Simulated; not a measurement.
SnSeS (1T monolayer (Janus)), computed twice by G0W0.

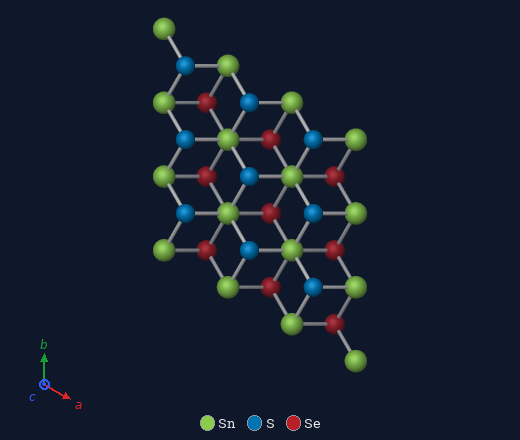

The structure (tin green, sulfur blue, selenium red). 3×3×1 cells are drawn. Some periodic images of atoms are drawn too.

The cell holds 3 atoms: 1 Sn, 1 S and 1 Se. Cell: a = 3.788 Å, b = 3.788 Å, c = 29.300 Å, α = 90.0°, β = 90.0°, γ = 120.0°. Vacuum lies along c.

```xyz
3
Lattice="3.7883 0.0000 0.0000 -1.8942 3.2808 0.0000 0.0000 0.0000 29.3000" Properties=species:S:1:pos:R:3
Sn    0.0000    0.0000   14.7283
S     0.0000    2.1872   16.1847
Se    1.8942    1.0936   13.1153
```

The structure was relaxed with PBE. The runs that relaxed it are not among those shown.

The first (start PBE, 3×3×1 mesh, 328 empty bands, screening to 54 eV, PAW set soft_1 files; 8 threads of Arm Neoverse V1, shared host) gave, on its mesh: starting gap 1.45 eV, G0W0 gap 2.20 eV, mean of 1 + 4πα/V (set by the cell height) 3.43, 27 s.

The second gave: starting gap 0.97 eV, G0W0 gap 2.03 eV, mean of 1 + 4πα/V (set by the cell height) 2.36, 1.7 min.

What was changed in the input? Choose among start, files, mesh, bands and cutoff, frequency model or another key.

Changed: mesh from 3×3×1 to 6×6×1. Other changes could give like numbers; this is the one that was made.

Limits: not at the basis limit; coarse mesh for a sheet; no spin-orbit coupling.

[Paths, hosts, dates, memory and timing lines, banners, echoed tables and standing remarks are left out of the program output.]

[Logs are printed without paths, hosts, clocks, repeated set-up lines and the standing remarks that a program may print on its own settings, such as how far it seeks lower states.]

[Runs of the session that timed out or met a known fault of the program may be left out.]

[Cells called generated may have been cut or substituted from an entry of the Crystallography Open Database or the Materials Project.]

[Hosts, paths, dates, database ids (printed as entryN), source tags and the programs' standing remarks are cut or masked in the printed files.]
